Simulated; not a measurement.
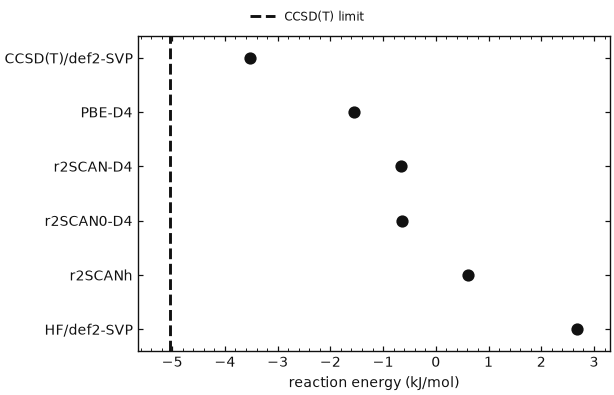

Electronic reaction energy of SiSbH₅O ([OH][SbH][SiH3]) + CH₄O (CO) → CH₇OSbSi (C[O][SbH][SiH3]) + H₂O (O) (SMILES in brackets) at several levels (functionals in def2-TZVPP unless a basis is named), isolated molecules at PBE0-D4 triple-zeta geometries, minima by their frequencies, no zero-point or thermal terms. The line is frozen-core CCSD(T) at the basis limit (MP2 extrapolated from triple and quadruple zeta, plus CCSD(T) less MP2 in a smaller set). No dispersion term is added to r2SCANh. The distance of CCSD(T)/def2-SVP and HF/def2-SVP to the limit includes basis error. Core potentials past Kr.

What range do the values span, the line included?

From −5.0 kJ/mol (CCSD(T) limit) to 2.7 kJ/mol (HF/def2-SVP).

What do zero-point energy and temperature add?

Zero-point change −4.9 kJ/mol; at 298.15 K and 1 bar the CCSD(T) limit plus thermal terms gives an enthalpy of reaction of −7.1 and a free energy of −4.9 kJ/mol (harmonic PBE0-D4 modes, ideal gas).

Known limits of this run: outer-core shells are correlated without core-valence functions, which makes the correlated values less sure; spin-orbit coupling is left out, and with Sb it can shift these values; one conformer of each flexible molecule.
